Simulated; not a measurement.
# What other settings do to the phonons of (AlAs)2(MgSe)2 [001] superlattice, started as zinc blende

Aim: a phonon run on (AlAs)2(MgSe)2 [001] superlattice, started as zinc blende at the usual settings, then tests of other inputs against it.

Method: DFT LDA, scalar-relativistic, plane waves, PAW.

The structure was built from a prototype and need not be the compound's stable phase.

## 1. The starting structure

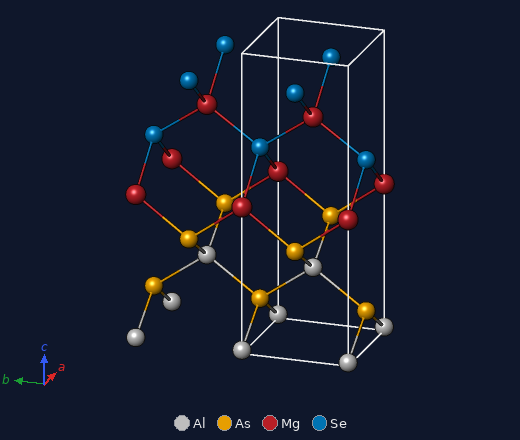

Start, viewed from a free direction; aluminium light grey, arsenic orange, magnesium red, selenium blue. 1×2×1 cells are drawn. Some periodic images of atoms are drawn too.

## 2. Modes at Γ

The cell comes from relaxations at this level that are not shown. The zone centre is the only wavevector solved here; it holds the modes that light can see, as far as symmetry allows. The response to a homogeneous field gives the Born charges and the dielectric tensor, and its change with displacement the Raman tensors.

File input.yaml:

```yaml
crystal:
  lattice:
    - [2.8435487161, 2.8435487161, 0.0]
    - [-2.8900090882, 2.8900090882, 0.0]
    - [0.0, 0.0, 11.6294970999]
  atoms:
    - { symbol: Al, position: [0.0, 0.0, 0.0118009447] }
    - { symbol: Al, position: [0.5, 0.5, 0.2486696233] }
    - { symbol: As, position: [0.5, 0.0, 0.1245633128] }
    - { symbol: As, position: [0.0, 0.5, 0.3609339904] }
    - { symbol: Mg, position: [0.0, 0.0, 0.4879186837] }
    - { symbol: Mg, position: [0.5, 0.5, 0.749348789] }
    - { symbol: Se, position: [0.5, 0.0, 0.6280858711] }
    - { symbol: Se, position: [0.0, 0.5, 0.888678785] }
kpoints:
  mp_grid: { grid: [8, 8, 4] }
hamiltonian:
  xc: lda
scf:
  occupations: { method: fixed }
output:
  eigenvalues: true
phonons:
  method: dfpt
  dielectric: true
  rigid_motions: translations
  raman: true
```

The run is started by

```bash
dft run input.yaml --threads 4 --pin off --max-ram 14336MiB --backend cpu --events-out ev --progress --plain --runs-dir out
```

Numbers of over 12 decimals in the logs are rounded to 6 here.

The log of the run:

```text
Engine: dft, x86_64-unknown-linux-gnu
Pseudopotentials: kind: paw
Pseudopotential: Al, paw, valence charge 3, recommended cutoff 420 eV (normal), Al.paw
Pseudopotential: As, paw, valence charge 15, recommended cutoff 420 eV (normal), As.paw
Pseudopotential: Mg, paw, valence charge 10, recommended cutoff 420 eV (normal), Mg.paw
Pseudopotential: Se, paw, valence charge 16, recommended cutoff 420 eV (normal), Se.paw
Functional definition: SPW92
  exchange = slater_x
  correlation = pw_c
Crystal: 8 atoms, lattice volume = 191.140 Å³
Basis set: ecut = 420 eV, 3751 PW (Γ), exchange–correlation on 54×60×160 points (8 copies of the dense FFT grid, shifted against one another)
Bands: 53, of which v1, the nominal top of the filled ones, is band 44 counted from 1 (43 counted from 0)
Symmetry: 4 space group operations
k-points: 132 of 256 (irreducible under 1 space group operation, time reversal used)
Non-local potential: Al, projectors of the file, l = 0: 2, l = 1: 2, l = 2: 1
Non-local potential: As, projectors of the file, l = 0: 2, l = 1: 2, l = 2: 3, l = 3: 1
Non-local potential: Mg, projectors of the file, l = 0: 3, l = 1: 2, l = 2: 1
Non-local potential: Se, projectors of the file, l = 0: 2, l = 1: 2, l = 2: 3, l = 3: 1
PAW form: soft (Blöchl's): semilocal exchange-correlation on the pseudo side does not see the compensation charge
PAW frozen core: Al, regenerated for the run's functional, and the local potential with it (the file was generated under x = pbe(κ = 0.804, μ = 0.219515), c = pbe(β = 0.066725))
PAW frozen core: As, regenerated for the run's functional, and the local potential with it (the file was generated under x = pbe(κ = 0.804, μ = 0.219515), c = pbe(β = 0.066725))
PAW frozen core: Mg, regenerated for the run's functional, and the local potential with it (the file was generated under x = pbe(κ = 0.804, μ = 0.219515), c = pbe(β = 0.066725))
PAW frozen core: Se, regenerated for the run's functional, and the local potential with it (the file was generated under x = pbe(κ = 0.804, μ = 0.219515), c = pbe(β = 0.066725))
PAW one-centre angular grid: Al, 110 points (default); XC on 64 Gauss nodes
PAW one-centre angular grid: As, 590 points (default); XC on 64 Gauss nodes
PAW one-centre angular grid: Mg, 110 points (default); XC on 64 Gauss nodes
PAW one-centre angular grid: Se, 590 points (default); XC on 64 Gauss nodes
Initial density: superposition of atomic densities (neutral atoms: chi_scale 0, normalization atom), corrected by the library's trained network
Initial wavefunctions: pseudopotential atomic-orbital guess
Functional: x = slater, c = lda
SCF iter   1: F=—  HF=-25148.930675 eV  |F-HF|=—  |Δ(HF+E_count)|=         —  Δρ=4.98e-3  dr2=3.47e-2  ethr=1.77e-3  ⟨swp⟩=4.8  Hψ=21651  notcnv=0  defer=880
preconditioner: auto → Resta (q_TF=auto, 2.397 Å⁻¹)  ε∞=3.9  [insulator: Δε(μ)=0.615 eV  Ē_g=8.979 eV  n_scr=48 (ndim 8)  ℏωp=15.2 eV  f_vac=0.039  ε∞_Penn≈3.9]
SCF iter   2: F=—  HF=-25148.919652 eV  |F-HF|=—  |Δ(HF+E_count)|=   1.10e-2  Δρ=2.39e-3  dr2=6.61e-3  ethr=3.94e-5  ⟨swp⟩=2.3  Hψ=14170  notcnv=0  defer=924
SCF iter   3: F=—  HF=-25148.918279 eV  |F-HF|=—  |Δ(HF+E_count)|=   1.37e-3  Δρ=7.03e-4  dr2=8.63e-4  ethr=7.51e-6  ⟨swp⟩=2.0  Hψ=12509  notcnv=0  defer=924
SCF iter   4: F=—  HF=-25148.918196 eV  |F-HF|=—  |Δ(HF+E_count)|=   8.26e-5  Δρ=1.30e-4  dr2=5.07e-5  ethr=9.81e-7  ⟨swp⟩=2.0  Hψ=10193  notcnv=0  defer=923
SCF iter   5: F=—  HF=-25148.918172 eV  |F-HF|=—  |Δ(HF+E_count)|=   2.42e-5  Δρ=4.95e-5  dr2=4.97e-6  ethr=5.77e-8  ⟨swp⟩=2.0  Hψ=12113  notcnv=0  defer=627
SCF iter   6: F=—  HF=-25148.918175 eV  |F-HF|=—  |Δ(HF+E_count)|=   3.07e-6  Δρ=1.61e-5  dr2=7.06e-7  ethr=5.65e-9  ⟨swp⟩=2.0  Hψ=9975  notcnv=0  defer=469
SCF iter   7: F=—  HF=-25148.918175 eV  |F-HF|=—  |Δ(HF+E_count)|=   5.10e-8  Δρ=4.59e-6  dr2=6.20e-8  ethr=8.02e-10  ⟨swp⟩=2.2  Hψ=11708  notcnv=0  defer=470
SCF iter   8: F=—  HF=-25148.918175 eV  |F-HF|=—  |Δ(HF+E_count)|=   2.61e-9  Δρ=1.58e-6  dr2=7.40e-9  ethr=7.04e-11  ⟨swp⟩=2.0  Hψ=12113  notcnv=0  defer=470
SCF iter   9: F=—  HF=-25148.918175 eV  |F-HF|=—  |Δ(HF+E_count)|=   2.66e-9  Δρ=5.22e-7  dr2=5.54e-10  ethr=8.41e-12  ⟨swp⟩=2.4  Hψ=12189  notcnv=0  defer=470
SCF iter  10: F=—  HF=-25148.918175 eV  |F-HF|=—  |Δ(HF+E_count)|=  9.09e-11  Δρ=1.45e-7  dr2=6.81e-11  ethr=1.00e-12  ⟨swp⟩=15.3  Hψ=45852  notcnv=0
SCF iter  11: F=-25148.918175 eV  HF=-25148.918175 eV  |F-HF|=7.28e-12  |Δ(HF+E_count)|=  4.00e-11  Δρ=7.19e-8  dr2=1.57e-11  ethr=1.00e-12  ⟨swp⟩=6.0  Hψ=33156  notcnv=0
SCF 1 converged in 11 iterations: F = -25148.918175 eV  dr2 = 1.57e-11
  greatest PAW one-centre occupation: 1.000 electrons in one spin orbital (limit 2), on the Mg atom at site 4 (counted from 0), in its partial waves of l = 1
DFPT response loops at Γ: preconditioner auto → Resta (q_TF=auto, 2.397 Å⁻¹)  ε∞=11.1 (no band partly filled); β = 1.00, the filter's whole step (`scf.mixing.beta` (0.50) is not read by the response loops at its default; to damp them type it under 1.00, their step now; it binds the ground state too); Broyden in place of MSR1
── the response to a field inside a basis, on 20×20×8 k-points: an SCF that follows is theirs, and a resumed run solves both again ──
Bands: 45, of which v1, the nominal top of the filled ones, is band 44 counted from 1 (43 counted from 0)
k-points: 400
Initial density: handed on by an earlier stage of this run
Initial wavefunctions: pseudopotential atomic-orbital guess (no wavefunctions were taken with the density)
Eigensolver: Dense (400 Hₖ)
SCF iter   1: F=—  HF=-25148.709806 eV  |F-HF|=—  |Δ(HF+E_count)|=         —  Δρ=3.88e-4  dr2=1.66e-4  ethr=1.00e-1
preconditioner: auto → Resta (q_TF=auto, 2.397 Å⁻¹)  ε∞=5.4  [insulator: Δε(μ)=0.530 eV  Ē_g=7.231 eV  n_scr=48 (ndim 8)  ℏωp=15.2 eV  f_vac=0.034  ε∞_Penn≈5.4]
SCF iter   2: F=—  HF=-25148.709809 eV  |F-HF|=—  |Δ(HF+E_count)|=   2.87e-6  Δρ=2.22e-4  dr2=5.77e-5  ethr=1.88e-7
SCF iter   3: F=—  HF=-25148.709815 eV  |F-HF|=—  |Δ(HF+E_count)|=   6.59e-6  Δρ=3.01e-5  dr2=2.01e-6  ethr=6.55e-8
SCF iter   4: F=—  HF=-25148.709815 eV  |F-HF|=—  |Δ(HF+E_count)|=   6.25e-7  Δρ=1.22e-5  dr2=2.84e-7  ethr=2.29e-9
SCF iter   5: F=—  HF=-25148.709815 eV  |F-HF|=—  |Δ(HF+E_count)|=   6.87e-8  Δρ=3.18e-6  dr2=2.51e-8  ethr=3.22e-10
SCF iter   6: F=—  HF=-25148.709815 eV  |F-HF|=—  |Δ(HF+E_count)|=   4.51e-9  Δρ=1.05e-6  dr2=3.51e-9  ethr=2.85e-11
SCF iter   7: F=—  HF=-25148.709815 eV  |F-HF|=—  |Δ(HF+E_count)|=  3.20e-10  Δρ=3.91e-7  dr2=4.84e-10  ethr=3.99e-12
SCF iter   8: F=-25148.709815 eV  HF=-25148.709815 eV  |F-HF|=1.09e-11  |Δ(HF+E_count)|=  1.46e-11  Δρ=9.52e-8  dr2=2.76e-11  ethr=1.00e-12
SCF 1 converged in 8 iterations: F = -25148.709815 eV  dr2 = 2.76e-11
DFPT response loops at Γ: preconditioner auto → Resta (q_TF=auto, 2.397 Å⁻¹)  ε∞=10.6 (no band partly filled); β = 1.00, the filter's whole step (`scf.mixing.beta` (0.50) is not read by the response loops at its default; to damp them type it under 1.00, their step now; it binds the ground state too); Broyden in place of MSR1
DFPT response loops at Γ: mixed as the last ones told, above
WARN: field response: ε∞ stands inside a basis, on 20×20×8 points; the force constants stand on the 8×8×4 k-mesh, whose period is 9.91 times the interband length at k = (0.0000, 0.0000, 0.0000), direct gap 0.690 eV, under 14: take them and everything formed from them as unconverged, and compare with a denser kpoints.mp_grid
SCF converged after 11 iterations
Free energy (F): -25148.918175 eV
Harris-Foulkes:  -25148.918175 eV  (|F-HF|=7.28e-12)
Internal energy: -25148.918175 eV  (E = F + TS)
E sigma→0 (E₀):  -25148.918175 eV
Fermi energy:    6.399393 eV
--- Per-component energies (eV) ---
  E_band       = -2078.066623
  E_kinetic    = 649.289890
  E_local      = -13351.387055  (includes V_loc(G=0)·N_el)
  E_nonlocal   = -2295.929948
  E_hartree    = 6297.707125
  E_xc         = -503.784370
  E_vxc        = -492.863683  (∫ρ·V_xc dr)
  E_paw        = -8589.543694  (= ΣΔE_a)
  E_vpaw       = 817.411063  (= ΣTr[D̂ρ^β])
  E_aug_tail   = -0.001192  (compensation charges beyond the density's cutoff)
  E_ewald      = -7364.266508
  E_core_change = 8.997576  (= ΣΔE_core)
  E_smearing   = -0.000000  (= −TS)
  E_closure    = -0.000000  (closes the sum)
  Σ components = -25148.918175   (vs F -25148.918175, Δ=0.00e0)
--- Band table (eV; the first three rows and the last of 132) ---
  k-point 0: bands = [... 40 lower, 4.3903, 5.3168, 5.4643, 6.1950, 6.8854, 7.3780, 8.0200, 8.9225, ... 5 higher]
  k-point 1: bands = [... 40 lower, 4.5044, 4.9466, 5.4322, 6.1749, 7.0474, 7.6320, 8.0475, 8.6396, ... 5 higher]
  k-point 2: bands = [... 40 lower, 4.5120, 4.5839, 5.3970, 6.1546, 7.1399, 7.8789, 8.2019, 8.5854, ... 5 higher]
  k-point 131: bands = [... 40 lower, 3.3181, 3.4954, 4.1436, 4.3333, 8.0126, 8.1542, 8.5374, 8.8171, ... 5 higher]
--- Phonons (Γ-DFPT): 16 representative perturbations + reference, on 132 of 256 k-points (Σ response iterations 53) ---
  k mesh reduced under 1 symmetry operation, with k and −k counted as one. Each operation leaves every solved perturbation unchanged. A smaller set is not considered because the run solves the response to a homogeneous field
  ASR residual: 5.102e-5 → 0.000e0 eV/Å²; symmetrization residual: 1.065e-5 eV/Å²
  ASR residual per site (eV/Å²): 4.55e-6 3.00e-5 1.24e-5 1.44e-5 3.86e-5 5.10e-5 3.52e-5 5.02e-5
  Γ frequencies (cm⁻¹): 0.00 0.00 0.00 52.48 61.91 66.24 67.04 84.00 89.16 124.27 128.58 189.63 233.34 245.28 246.57 290.53 298.60 312.37 318.51 332.87 363.13 367.74 375.73 378.68
  ε∞ (high-frequency dielectric tensor):
        7.625138     0.013683     0.000000
        0.013683     7.625138    -0.000000
        0.000000    -0.000000     7.010285
  ε⁰ (static dielectric tensor: ions relaxed, cell fixed):
       10.639400    -0.300224     0.000000
       -0.300224    10.639400    -0.000000
        0.000000    -0.000000     9.578598
  ε⁰ − ε∞ (ionic part):
        3.014262    -0.313907     0.000000
       -0.313907     3.014262    -0.000000
        0.000000    -0.000000     2.568314
  softest optical mode at Γ: 52.48 cm⁻¹; the repairs (sum rule, projections) moved no ω² at Γ by more than (1.86 cm⁻¹)²
  Born effective charges Z* (e; rows j = field, columns β = displacement):
    site 0:
         2.58735   -0.07551    0.00000
        -0.07551    2.58735   -0.00000
         0.00000   -0.00000    1.77142
    site 1:
         2.34848   -0.01609   -0.00000
        -0.01609    2.34848   -0.00000
         0.00000   -0.00000    1.36783
    site 2:
        -2.03481   -0.05204    0.00000
        -0.05204   -2.03481    0.00000
         0.00000    0.00000   -1.37419
    site 3:
        -2.27398   -0.24426    0.00000
        -0.24426   -2.27398    0.00000
        -0.00000    0.00000   -1.91614
    site 4:
         1.70346   -0.07983    0.00000
        -0.07983    1.70346   -0.00000
        -0.00000    0.00000    2.35455
    site 5:
         1.79305    0.00087    0.00000
         0.00087    1.79305   -0.00000
         0.00000   -0.00000    2.55457
    site 6:
        -1.92908    0.02604    0.00000
         0.02604   -1.92908    0.00000
        -0.00000   -0.00000   -2.62848
    site 7:
        -2.19448    0.44081   -0.00000
         0.44081   -2.19448    0.00000
        -0.00000   -0.00000   -2.12956
  Z* charge neutrality: 2.357e-2 e pre-enforcement
  solved inside a basis spanned on kpoints, on 20×20×8 k-points transformed towards the longest dipole: ε∞ is read to err by 5.9e-2, Z* by 3.9e-2 e (field_mesh: kpoints solves on kpoints); Z* is corrected for what the basis lacks
  Raman tensors (in the event stream and the table raman_tensors.tsv): an entry may err by 5.6e0 Å², one of the second-order susceptibility by 1.2e1 pm/V (basis, points and sum rule); their sum over the sites missed zero by 1.796e-3 Å² ahead of its enforcement
  optical modes at Γ without the LO–TO term, one row a degenerate level:
      ω (cm⁻¹)  modes    IR ((D/Å)²/amu)  static Raman (Å⁴/amu)  depolarisation
         52.48      1             0.0429                 3.4347           0.750
         61.91      1             0.0636                47.6699           0.750
         66.24      1             0.0085                28.7332           0.750
         67.04      1             0.0250                11.3960           0.750
         84.00      1             0.0543                43.2650           0.750
         89.16      1             0.0472                11.3012           0.750
        124.27      1             0.0182                47.4550           0.516
        128.58      1             0.0305                19.1342           0.370
        189.63      1             0.0058                 5.2894           0.332
        233.34      1             2.2592                15.2787           0.750
        245.28      1             4.4613                 0.3687           0.750
        246.57      1             6.2783               100.5445           0.750
        290.53      1             4.8630                22.2226           0.750
        298.60      1            19.2308              1282.2464           0.141
        312.37      1             0.2017                99.5344           0.750
        318.51      1            11.0667               197.2220           0.750
        332.87      1             0.0862               535.5971           0.186
        363.13      1             2.5132                61.1785           0.750
        367.74      1             1.3886              5749.3885           0.028
        375.73      1             0.0349               499.3974           0.266
        378.68      1            11.5050                48.1745           0.750
  optical modes at Γ + LO–TO along q̂ = [1.0000, 0.0000, 0.0000]:
      ω (cm⁻¹)  modes    IR ((D/Å)²/amu)  static Raman (Å⁴/amu)  depolarisation
         52.69      1             0.0342                 3.1136           0.750
         62.17      1             0.0451                39.4642           0.750
         66.27      1             0.0073                28.2425           0.750
         67.15      1             0.0192                12.6096           0.750
         84.17      1             0.0408                39.2699           0.750
         89.31      1             0.0370                 9.7494           0.750
        124.27      1             0.0182                47.4550           0.516
        128.58      1             0.0305                19.1342           0.370
        189.63      1             0.0058                 5.2894           0.332
        234.58      1             1.4735                28.5134           0.750
        245.79      1             5.3325                42.1799           0.750
        257.07      1             2.3992                17.7355           0.750
        294.84      1             2.2934                 4.7824           0.750
        298.60      1            19.2308              1282.2464           0.141
        312.46      1             0.0310                71.2192           0.750
        331.13      1            15.2324               129.2113           0.750
        332.87      1             0.0862               535.5971           0.186
        364.98      1             0.6452                57.6644           0.750
        367.74      1             1.3886              5749.3885           0.028
        375.73      1             0.0349               499.3974           0.266
        395.95      1            15.7991               303.9910           0.750
  optical modes at Γ + LO–TO along q̂ = [0.0000, 1.0000, 0.0000]:
      ω (cm⁻¹)  modes    IR ((D/Å)²/amu)  static Raman (Å⁴/amu)  depolarisation
         52.69      1             0.0342                 3.1136           0.750
         62.17      1             0.0451                39.4642           0.750
         66.27      1             0.0073                28.2425           0.750
         67.15      1             0.0192                12.6096           0.750
         84.17      1             0.0408                39.2699           0.750
         89.31      1             0.0370                 9.7494           0.750
        124.27      1             0.0182                47.4550           0.516
        128.58      1             0.0305                19.1342           0.370
        189.63      1             0.0058                 5.2894           0.332
        234.58      1             1.4735                28.5134           0.750
        245.79      1             5.3325                42.1799           0.750
        257.07      1             2.3992                17.7355           0.750
        294.84      1             2.2934                 4.7824           0.750
        298.60      1            19.2308              1282.2464           0.141
        312.46      1             0.0310                71.2192           0.750
        331.13      1            15.2324               129.2113           0.750
        332.87      1             0.0862               535.5971           0.186
        364.98      1             0.6452                57.6644           0.750
        367.74      1             1.3886              5749.3885           0.028
        375.73      1             0.0349               499.3974           0.266
        395.95      1            15.7991               303.9910           0.750
  optical modes at Γ + LO–TO along q̂ = [0.0000, 0.0000, 1.0000]:
      ω (cm⁻¹)  modes    IR ((D/Å)²/amu)  static Raman (Å⁴/amu)  depolarisation
         52.48      1             0.0429                 3.4347           0.750
         61.91      1             0.0636                47.6699           0.750
         66.24      1             0.0085                28.7332           0.750
         67.04      1             0.0250                11.3960           0.750
         84.00      1             0.0543                43.2650           0.750
         89.16      1             0.0472                11.3012           0.750
        124.35      1             0.0083                52.7504           0.484
        128.71      1             0.0152                20.7053           0.512
        189.64      1             0.0023                 6.6305           0.312
        233.34      1             2.2592                15.2787           0.750
        245.28      1             4.4613                 0.3687           0.750
        246.57      1             6.2783               100.5445           0.750
        290.53      1             4.8630                22.2226           0.750
        312.37      1             0.2017                99.5344           0.750
        318.51      1            11.0667               197.2220           0.750
        332.28      1             0.6489              1147.8369           0.147
        342.03      1            12.5944              2026.9929           0.084
        363.13      1             2.5132                61.1785           0.750
        374.37      1             3.9991              2109.5713           0.041
        376.64      1             3.5269              2934.7189           0.076
        378.68      1            11.5050                48.1745           0.750
```

The job ended after 52 min (4 threads of Intel Xeon Platinum 8559C (Emerald Rapids), shared host; peak memory 8.9 GiB).

Numbers from this step:

* gap on the k-mesh: 0.4860 eV
* volume per atom: 23.89 Å³
* sum-rule residual before enforcement: 5.10e-5 eV/Å²
* miss of the charge sum rule: 0.02357 e
* estimated error of the dielectric tensor: 0.05901
* estimated error of the Born charges: 0.03897 e
* point group: mm2
* highest optical mode at the zone centre (no LO-TO term): 378.7 cm⁻¹
* lowest optical zone-centre mode: 52.48 cm⁻¹
* mean high-frequency dielectric constant: 7.420
* largest Born charge (third of the trace): 2.315 e
* mean static dielectric constant: 10.29
* top of the zone-centre spectrum with the field: 395.9 cm⁻¹

[end of part 1 of 2]

[Logs are printed without paths, hosts, clocks, repeated set-up lines and the standing remarks that a program may print on its own settings, such as how far it seeks lower states.]

[Hosts, paths, dates, database ids (printed as entryN), source tags and the programs' standing remarks are cut or masked in the printed files.]
